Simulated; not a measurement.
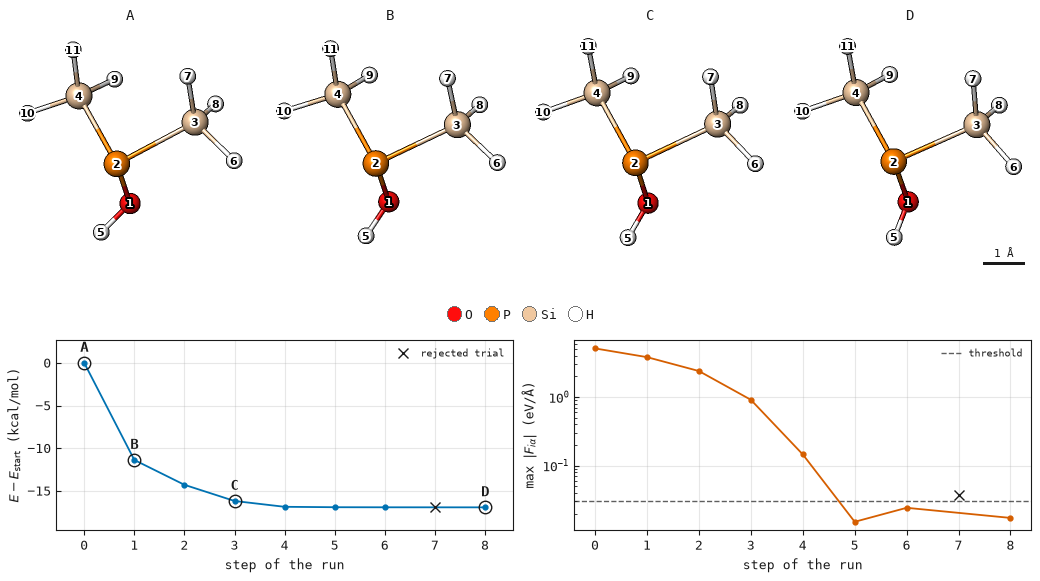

Frames of a relaxation of Si$_{2}$PH$_{7}$O (coarse preliminary run), marked on the history of the run. A ball-and-stick model, seen at a tilt.

The start comes from a force field.

Level of theory: RKS PBE-D4/def2-SVP.

Input file:
```yaml
crystal:
  periodic: [false, false, false]
  atoms:
    - {symbol: O, position_ang: [-0.339100, 1.953000, -0.171700]}
    - {symbol: P, position_ang: [0.745500, 0.837300, -0.269000]}
    - {symbol: Si, position_ang: [0.411300, -0.230300, 1.653000]}
    - {symbol: Si, position_ang: [-0.215400, -0.728000, -1.462800]}
    - {symbol: H, position_ang: [-0.249300, 2.685900, -0.884900]}
    - {symbol: H, position_ang: [0.924900, 0.647300, 2.774100]}
    - {symbol: H, position_ang: [1.271200, -1.480100, 1.654400]}
    - {symbol: H, position_ang: [-0.950900, -0.540400, 1.869000]}
    - {symbol: H, position_ang: [-1.635400, -1.004900, -0.869800]}
    - {symbol: H, position_ang: [-0.424900, -0.226600, -2.823700]}
    - {symbol: H, position_ang: [0.527700, -1.970300, -1.448000]}
basis:
  gaussian: {orbitals: def2-SVP}
hamiltonian: {xc: pbe, dispersion: d4}
relax: {f_tol: 0.03, max_steps: 200}
```

Launched with:
```bash
dft run in.yaml --threads 4 --pin off --events-out ev --progress --plain --max-ram 10444MiB
```

> What happens along the run?

The atom that moves furthest after the best rigid fit is H5 (0.42 Å). By element the largest moves are H 0.42 Å, O 0.15 Å, Si 0.15 Å, P 0.11 Å. Among the contacts that change: O1–P2 1.559 → 1.725 Å, Si3–H8 1.414 → 1.506 Å, P2–Si4 2.191 → 2.281 Å, Si4–H11 1.448 → 1.507 Å. Bond angles that change, for instance: P2–O1–H5 114.0° → 106.4°, O1–P2–Si4 103.9° → 97.3°, P2–Si4–H11 112.5° → 108.2°. Among other motions, groups turn about O1–P2 by about 35°. Over 7 accepted moves (8 points after the start) the energy falls by 16.9 kcal/mol. The largest force component goes from 5.1 to 0.017 eV/Å. The line search rejected the trial step at point 7 of the run, counted from 0. From step 0 to 1: H5 moves most (0.19 Å), energy −11.4 kcal/mol. From step 1 to 3: H7 moves most (0.09 Å), energy −4.81 kcal/mol. From step 3 to 8: H5 moves most (0.20 Å), energy −0.75 kcal/mol.

```
step  E − E(0), kcal/mol  largest force component, eV/Å      note
   0                0.00                         5.1196          
   1              -11.38                         3.8206          
   2              -14.29                         2.3951          
   3              -16.19                         0.9127          
   4              -16.87                         0.1458          
   5              -16.92                         0.0152          
   6              -16.93                         0.0243          
   7              -16.92                         0.0378  rejected
   8              -16.93                         0.0173
```

Cost: the run behind this (11 atoms in its input) needed 9 s of wall time on 4 threads of Arm Neoverse V2. The host was shared, so the time is rough. The program was a development build.
